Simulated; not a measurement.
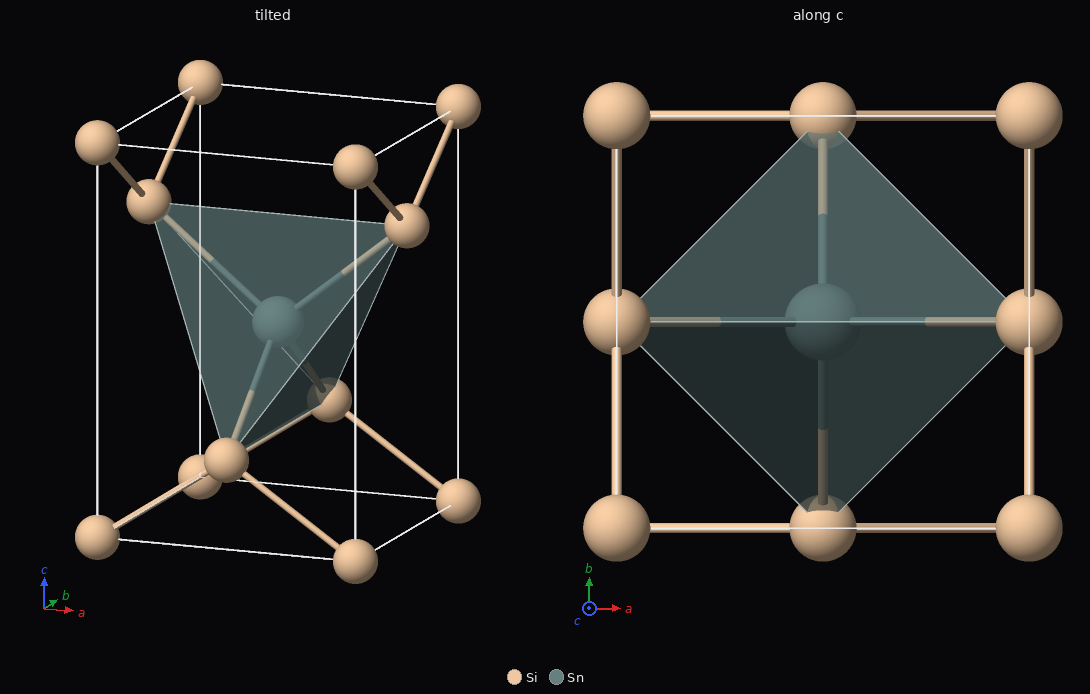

Polyhedral representation of a periodic structure, projected slightly off an axis and along the c axis. The conventional unit cell is outlined; an atom on or near a face, edge or corner is repeated at each equivalent position.

Si3Sn, space group P-4m2 (No. 115), a = 4.038 Å, b = 4.038 Å, c = 5.898 Å, α = 90.00°, β = 90.00°, γ = 90.00°. The initial geometry was a structure type filled with these elements by a generator (whether the compound takes this form wasn't checked). The cell was then strained or its atoms displaced on purpose. It was run through an electronic-structure code as a DFT input.

This one geometry was computed with an electronic-structure code (DFT, plane waves, PAW) at three levels of theory: r2SCAN, PBE and HSE06. It was relaxed with r2SCAN and then strained.

Which level gives the highest pressure at this volume, and what does that say about its equilibrium volume?

Answer. Highest: PBE (-0.4 GPa), which points to the largest equilibrium volume. Lowest, with the smallest volume: r2SCAN (-1.9 GPa) and HSE06 (-2.1 GPa). Levels within 0.5 GPa of each other can't be told apart.

How does the band gap change with the level of theory?

Answer. PBE: a gap of 0.15 eV, indirect; r2SCAN: a gap of 0.31 eV, indirect; HSE06: a gap of 0.67 eV, indirect.

Collect the results in a table.

Answer.
| level | cutoff (eV) | k-mesh of the run's cell | gap (eV) | pressure (GPa) |
| --- | --- | --- | --- | --- |
| r2SCAN | 500 | 6×6×4 | 0.31 | -1.9 |
| PBE | 420 | 6×6×4 | 0.15 | -0.4 |
| HSE06 | 420 | 4×4×4 | 0.67 | -2.1 |

Gaps are taken on the k-mesh, the band path or extra points of each run.

Wall time of the runs with 4 atoms in the input: PBE single point, 2.6 s; r2SCAN single point, 5.3 s; HSE06 single point, 59 s. They ran on 4 threads (processor not recorded). This isn't a like-for-like benchmark. The program was a development build.
